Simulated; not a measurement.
```xyz
4
charge 0, multiplicity 1
N     1.4214    0.4971    0.7471
H     1.6088    1.2538    1.3934
H     2.0191    0.6387   -0.0578
H     1.7244   -0.3588    1.1954
```

Work out the structure from the coordinates.

It has 4 atoms: 1 nitrogen and 3 hydrogen (NH₃). This geometry has C3v symmetry. Coordination: 1 N trigonal pyramidal.

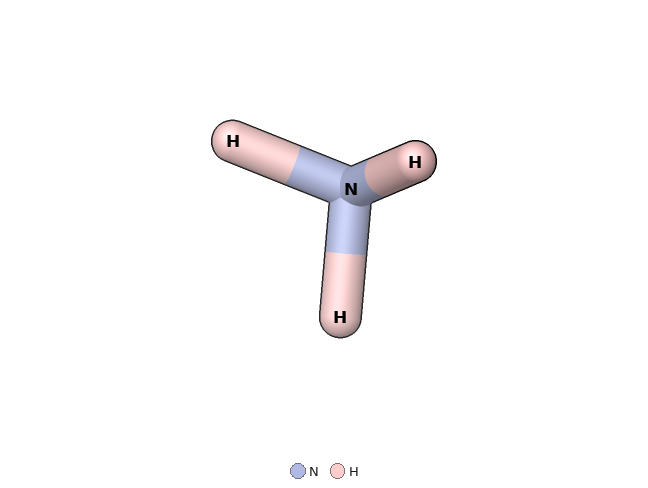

(Drawn from a calculation with the program.)

Cost: the CAM-B3LYP-D4/def2-TZVPP run behind this (4 atoms in its input) took 0.2 s of wall time on 4 threads of AMD EPYC 9B14. The host was shared, and the program was a development build.
